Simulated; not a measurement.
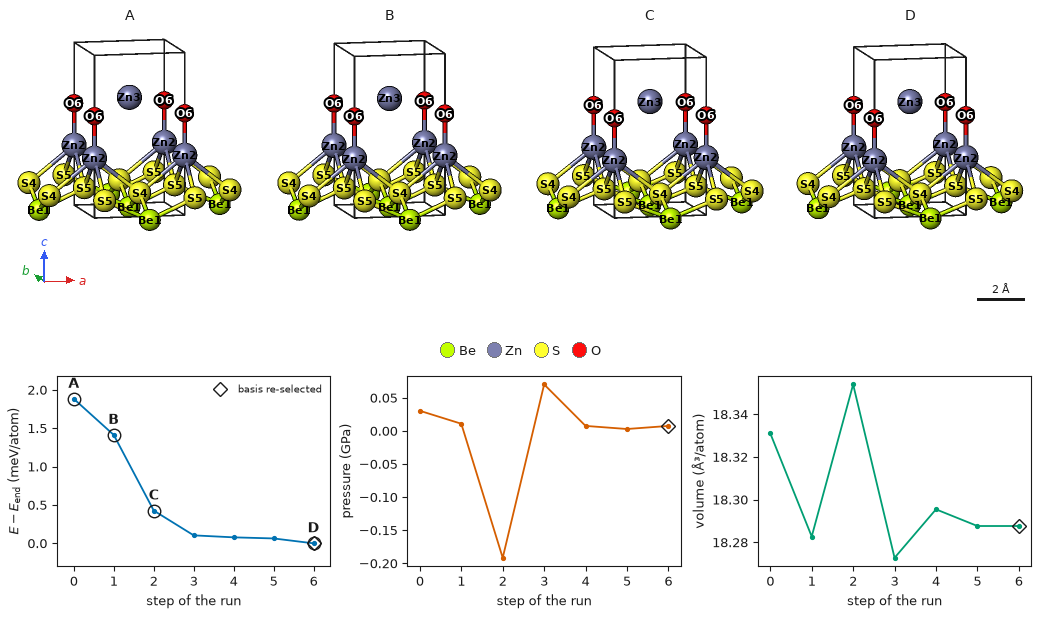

Frames of a relaxation of crystalline BeZn2S2O (a generated structure, set up in P4mm), marked on the history of the run. Style: ball-and-stick. Shown: the cell of the calculation, slightly off an axis.

All numbers below come from an electronic-structure code, DFT PBE, scalar-relativistic, plane waves, PAW. (plane-wave cutoff 420 eV; k-point mesh 10 × 10 × 6; occupations gaussian; smearing width 0.1 eV; no spin polarisation; cell and atoms relaxed; force threshold 0.01 eV/Å; at most 80 steps)

**Describe the path.**

The atom that moves furthest relative to the cell is Be1 (0.071 Å along +c). Largest moves by element: Be 0.071 Å, Zn 0.050 Å, O 0.038 Å, S 0.016 Å. The volume changes by −0.2 %, with a = b 3.956 → 4.009 Å (+1.3 %), c 7.027 → 6.827 Å (−2.9 %). Near-neighbour distances that change, for instance: Be1–S4 2.171 → 2.151 Å, Zn2–O6 1.814 → 1.826 Å, Zn2–S4 2.517 → 2.505 Å. Bond angles that change, for instance: S4–Be1–S4 131.4° → 137.4°, Be1–S5–Be1 131.4° → 137.4°, S4–Zn2–S4 103.6° → 106.3°. The space group stays P4mm (No. 99). After 5 accepted moves (6 points after the start) the energy has fallen by 1.9 meV per atom. Largest force component: 0.13 eV/Å at the start, 0.0059 eV/Å at the end. The pressure goes from 0.03 to 0.01 GPa. At 1 point the geometry stayed and the basis and grid were re-selected for the new cell (energy shift of 0.1 meV per atom at most each time). Energy changes below include the shifts from bases selected anew. From step 0 to 1: Zn3 moves most (0.02 Å), volume −0.3 %, energy −0.5 meV per atom. From step 1 to 2: Be1 moves most (0.06 Å), volume +0.4 %, energy −1.0 meV per atom. From step 2 to 6: volume −0.4 %, energy −0.4 meV per atom.

```json
{"step": "0", "E − E(0), meV/atom": "0.00", "largest force component, eV/Å": "0.1298", "pressure, GPa": "0.03", "volume, Å³/atom": "18.331", "note": ""}
{"step": "1", "E − E(0), meV/atom": "-0.47", "largest force component, eV/Å": "0.1308", "pressure, GPa": "0.01", "volume, Å³/atom": "18.283", "note": ""}
{"step": "2", "E − E(0), meV/atom": "-1.46", "largest force component, eV/Å": "0.1359", "pressure, GPa": "-0.19", "volume, Å³/atom": "18.354", "note": ""}
{"step": "3", "E − E(0), meV/atom": "-1.78", "largest force component, eV/Å": "0.0661", "pressure, GPa": "0.07", "volume, Å³/atom": "18.273", "note": ""}
{"step": "4", "E − E(0), meV/atom": "-1.81", "largest force component, eV/Å": "0.0349", "pressure, GPa": "0.01", "volume, Å³/atom": "18.295", "note": ""}
{"step": "5", "E − E(0), meV/atom": "-1.82", "largest force component, eV/Å": "0.0049", "pressure, GPa": "0.00", "volume, Å³/atom": "18.288", "note": ""}
{"step": "6", "E − E(0), meV/atom": "-1.88", "largest force component, eV/Å": "0.0059", "pressure, GPa": "0.01", "volume, Å³/atom": "18.288", "note": "same geometry, new basis"}
```

Time and hardware: the PBE cell relaxation behind this (6 atoms in its input) took 4.3 min of wall time on one thread of Intel Xeon at 2.7 GHz, with a peak memory of 0.53 GiB. Command: `dft run input.yaml --threads 1 --pin off --max-ram 2560MiB --backend cpu --events-out ev --progress --plain --runs-dir out`. The host was shared, so the time is rough. The program was a development build.
